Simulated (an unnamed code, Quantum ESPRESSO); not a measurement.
# In2Se2, 1 layer: the energy at a withheld member of a series

How the rows were computed: Quantum ESPRESSO 7.5, PBE, GBRV ultrasoft. Cell and atoms are first relaxed; each strained cell is then held and the atoms relax in it. A periodic run with 15 Å of vacuum in the starting cell gives the vacuum levels, and bands follow along a path. The series steps biaxial strain. Energies count from the lowest.

| biaxial strain | energy (eV) |
| --- | --- |
| -4 % | 0.1007 |
| -3 % | 0.0555 |
| -2 % | 0.0243 |
| -1 % | 0.0061 |
| 0 % | 0.0000 |
| 1 % | 0.0053 |
| 2 % | 0.0212 |
| 3 % | 0.0470 |

**Question.** What is the energy at 4 %?

**Fit.** The rows at 2 % and 3 % give a slope of (0.0470 − (0.0212))/(3 − (2)) = 0.0258, so a straight line gives 0.0728 eV. A parabola through these and the row at 1 % gives 0.0827 eV.

**The withheld run.** 0.0820 eV. The line misses by −0.0092 and the parabola by +0.0007 eV. The parabola does better.

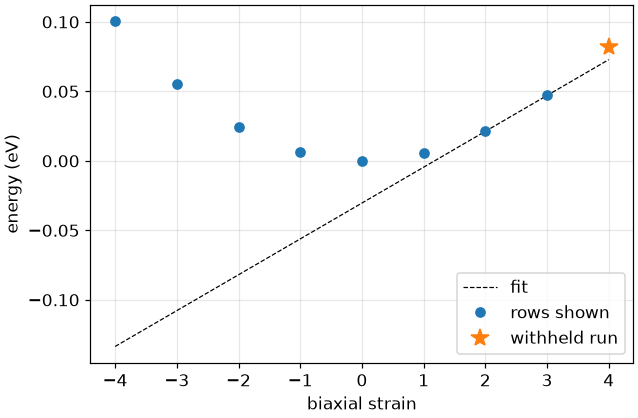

The rows shown, the fit and the withheld run.

Caveats: Semilocal gaps are too small; the 1×1 cell can't ripple over many cells under compression as a free sheet would. No spin-orbit coupling.

Measured cost of this study's runs, whether or not they are used above (PBE, InSe, 4 atoms), all on 4 MPI ranks of Arm Neoverse V1, shared host:

| program | run | k-mesh | cutoff | runs | wall time |
| --- | --- | --- | --- | --- | --- |
| Quantum ESPRESSO's pw.x | relaxation of atoms | 12×12×1 | 50 Ry | 9 | 47 s to 6.3 min each |
| Quantum ESPRESSO's pw.x | SCF | 12×12×1 | 40 Ry | 9 | 27 to 32 s each |
| Quantum ESPRESSO's pp.x | post-processing | – | – | 9 | 1.1 s each |
| Quantum ESPRESSO's pw.x | bands at fixed density | – | 40 Ry | 9 | 44 to 57 s each |

Each time is that of one step. Some steps read the files of earlier runs, which need not all be listed here.
